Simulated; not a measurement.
# A thicker film of MgSe (001) from two thinner ones

In a field along its normal an insulating film takes a dipole p. Written as a length, p/(ε₀AE), it should grow by 1 − 1/ε for each ångström added.

Set-up. Plane waves with PAW datasets (the program's set soft_2), PBE; rocksalt films relaxed at a bulk in-plane lattice constant near the measured one, then held in weak fields of both signs with a dipole correction (A is the cell's area, E the outer field).

| run | distance between the outer atoms (Å) | p/(ε₀AE) (Å) |
| --- | --- | --- |
| 3 units | 5.694 | 7.623 |
| 5 units | 11.276 | 12.313 |
| 8 units | 19.592 | ? |

**Question.** What value belongs in the row marked “?”, and how far can the other rows tell?

Two rows fix a line: slope = (12.313 − 7.623) / (11.276 − 5.694) = 0.8402, intercept 2.8389. That slope means ε = 1/(1 − 0.8402) = 6.26. At 19.592 it gives 0.8402 × 19.592 + 2.8389 = 19.300 Å, beyond the rows fitted. Rounding of the rows alone allows about ±0.004 Å there; two rows can't show whether the line holds.

The run itself gives 19.364 Å: a miss of +0.064 Å, or 0.3 % of the value. The length is met to within 1 %, though ε is more sensitive than the length: the two thickest films give ε = 6.57.

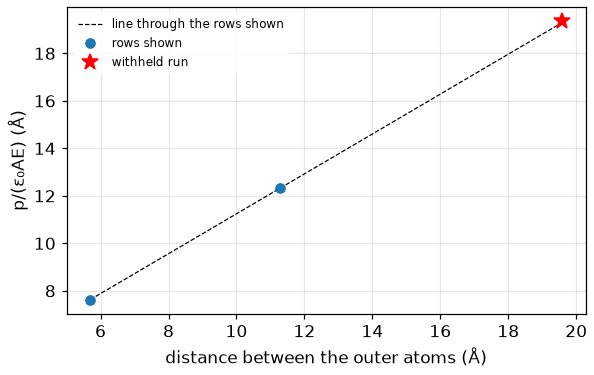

The fit and the withheld run.

Caveats: This is the electronic response alone. A unit is one step of the cut along the normal (a plane, a pair of planes or a cell), and the layers relax along it, away from their bulk spacing where the functional's lattice constant differs from the one held.

Wall times in the study that this comes from, which may hold more runs than are used here (MgSe), all on 4 threads of Arm Neoverse V1, shared host:

| run | level | atoms | k-mesh | cutoff | runs | wall time |
| --- | --- | --- | --- | --- | --- | --- |
| relaxation of atoms | PBE | 6 | 8×8×1 | 420 eV | 3 | 21 to 43 s each |
| SCF | PBE | 6 | 8×8×1 | 420 eV | 2 | 9.3 to 9.4 s each |
| relaxation of atoms | PBE | 10 | 8×8×1 | 420 eV | 3 | 53 to 87 s each |
| SCF | PBE | 10 | 8×8×1 | 420 eV | 2 | 24 s each |
| relaxation of atoms and DOS | PBE | 16 | 8×8×1 | 420 eV | 1 | 3.9 min |
| SCF | PBE | 16 | 8×8×1 | 420 eV | 2 | 64 s each |
| relaxation of atoms | PBE | 16 | 8×8×1 | 420 eV | 2 | 2.3 min each |
| SCF and bands | PBE | 2 | 10×10×10 | 420 eV | 1 | 1.9 s |
| align-bands (post-processing) | PBE | 16 | – | – | 2 | 0.07 to 0.09 s each |
| SCF | HSE06 | 2 | 6×6×6 | 420 eV | 1 | 6.1 s |
